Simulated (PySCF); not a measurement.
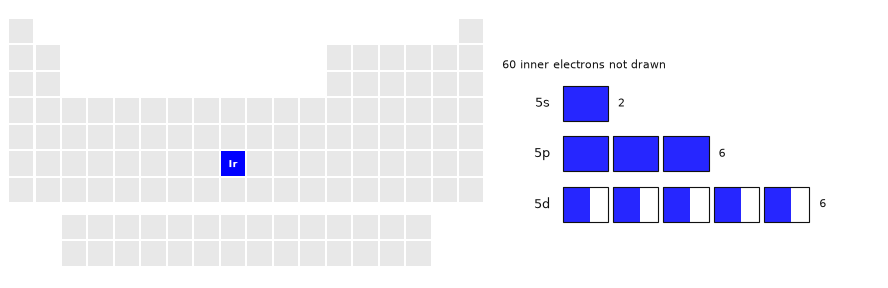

**Figure 1.** Left, the place of iridium in the periodic table; right, the outer shells of the nominal configuration: a box for each of the 2l + 1 orbitals, shaded by the share of the shell that is filled, with the electron count at the right.

Atomic calculation for Ir³⁺

Ir³⁺, configuration 1s2 2s2 2p6 3s2 3p6 3d10 4s2 4p6 4d10 4f14 5s2 5p6 5d6, multiplicity 5. Computed at this level: unrestricted HF, aug-cc-pVTZ-PP with ECP60, scalar-relativistic core potential (PySCF).

## Input
```python
from pyscf import gto, scf, dft, mp, cc
import basis_set_exchange as bse
txt = bse.get_basis("aug-cc-pVTZ-PP", elements=["Ir"], fmt="nwchem", header=False)
cut = txt.index("\nECP")
mol = gto.M(atom="Ir 0 0 0", charge=3, spin=4, symmetry="D2h",
            basis=gto.basis.parse(txt[:cut]),
            ecp={"Ir": gto.basis.parse_ecp(txt[cut:])})
mf = scf.UHF(mol)
mf.irrep_nelec = {'Ag': (3, 1), 'B1g': (1, 1), 'B2g': (1, 0), 'B3g': (1, 0), 'B1u': (1, 1), 'B2u': (1, 1), 'B3u': (1, 1)}
mf.kernel()
```

The script is an equivalent of what the driver set up; the driver started from orbitals of its own, so the log can be shorter than this script's would be, and it computed the properties (radii, ⟨L²⟩, response) afterwards. It held the occupations shell by shell, which the script's counts by irreducible representation don't always enforce.

The run was one of a batch that the task file lists, launched with:
```bash
OMP_NUM_THREADS=1 python <driver script> TASK.json OUT
```

## Output (extracts)
```
damping factor = 0
level_shift factor = 0
DIIS = <class 'pyscf.scf.diis.CDIIS'>
diis_start_cycle = 1
diis_space = 10
diis_damp = 0
SCF conv_tol = 1e-09
SCF conv_tol_grad = None
number electrons alpha = 9  beta = 5
cycle= 1 E= -101.758819154352  delta_E= -0.00555  |g|= 0.0262  |ddm|= 0.0461
cycle= 2 E= -101.759131655092  delta_E= -0.000313  |g|= 0.00779  |ddm|= 0.0148
cycle= 3 E= -101.759207813471  delta_E= -7.62e-05  |g|= 0.00263  |ddm|= 0.0103
cycle= 4 E= -101.759225886523  delta_E= -1.81e-05  |g|= 0.000519  |ddm|= 0.00724
cycle= 5 E= -101.75922645133  delta_E= -5.65e-07  |g|= 0.00012  |ddm|= 0.00132
cycle= 6 E= -101.759226466178  delta_E= -1.48e-08  |g|= 1.46e-05  |ddm|= 0.000206
cycle= 7 E= -101.75922646632  delta_E= -1.42e-10  |g|= 1.68e-06  |ddm|= 1.6e-05
converged SCF energy = -101.75922646632  <S^2> = 6.0033536  2S+1 = 5.0013412
```

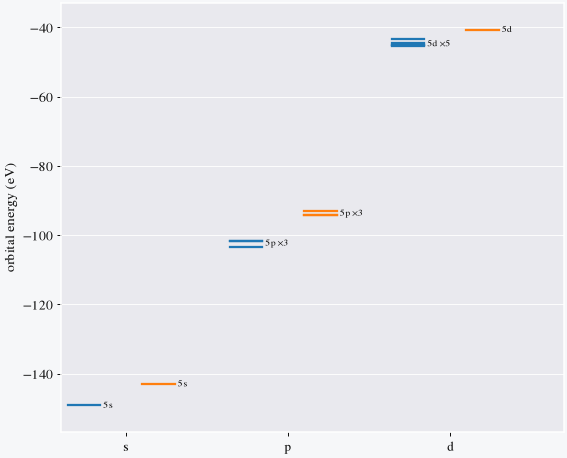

**Figure 2.** Orbital energies of the mean field, from the top down to −149.2 eV, by angular momentum, α spin at the left of each column and β at the right; ×n counts the orbitals under one label. The highest filled orbital is 5d β at −40.6 eV, the lowest empty one d β at −26.3 eV.

## Key numbers

- outcome: converged
- total energy (valence electrons, under a core potential): −101.759226 hartree
- ⟨S²⟩: 6.003
- ⟨L²⟩: 6.04
- SCF iterations: 7
- hardware: 1 thread of Arm Neoverse V2, 23 GiB of memory available, shared host
- wall time: 0.97 s
